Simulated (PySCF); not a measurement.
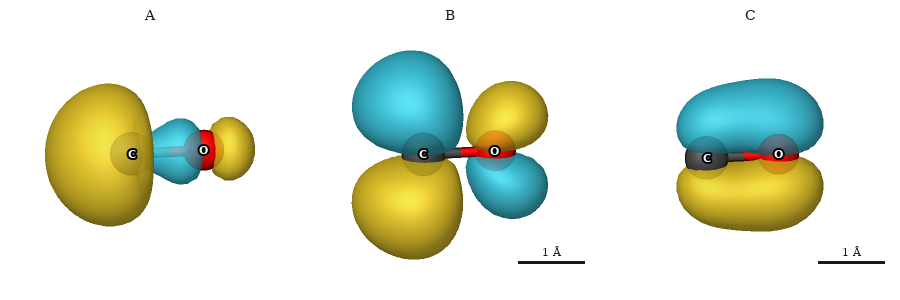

The picture shows: CO. Three frontier orbitals, each drawn at the value that holds 80 % of its norm (yellow and cyan are the two phases), in no order; of a degenerate pair one member is drawn.

Method: PySCF 2.14.0, PBE0/6-31G(d,p), non-relativistic, at a bond length of 1.137 Å.

Q: Label each orbital by symmetry, say whether it is occupied, and order them by energy.

A: Orbital C: π, occupied, −13.09 eV; bonding, with no node between the atoms.
Orbital A: σ, occupied, −10.39 eV; mainly on C (90 %).
Orbital B: π, empty, −0.28 eV; antibonding, with a node between the atoms.
